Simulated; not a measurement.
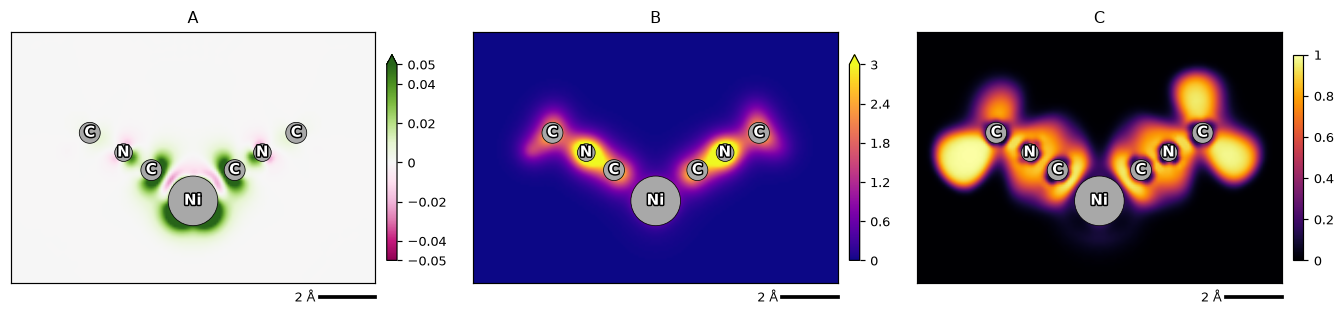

C₄H₆Br₂N₂Ni (cis-NiBr2(CNMe)2) (triplet): 3 fields on the plane of atoms C4, Ni1 and C10, with unlabelled colour scales. Grey discs cover the atomic cores.

Geometry: PBE-D4/def2-SVP.

Theory: UKS PBE0-D4/def2-TZVP.

### Match the panels to the quantities (electron density, electron localisation function and spin density).

Panel A: spin density (confined to the atoms that carry the unpaired spin). Panel B: electron density. Panel C: electron localisation function. From the grid: C–N (1.18 Å): the density is about 3.3 e/Å³ at the midpoint; the ELF peaks at about 0.85 between the atoms; a short, multiple covalent bond. C–Ni (1.86 Å): ρ is about 0.85 e/Å³ halfway; the ELF peaks at about 0.95 in the valence shell of C, 0.6 Å from its nucleus, and is about 0.30 at the midpoint.

Time and hardware: the PBE0-D4/def2-TZVP single point behind this (15 atoms in its input) took 11 s (wall time) on one NVIDIA H100 GPU, with 2 threads of AMD EPYC 7R13. The host and GPU were shared with other jobs. The program was a development build.
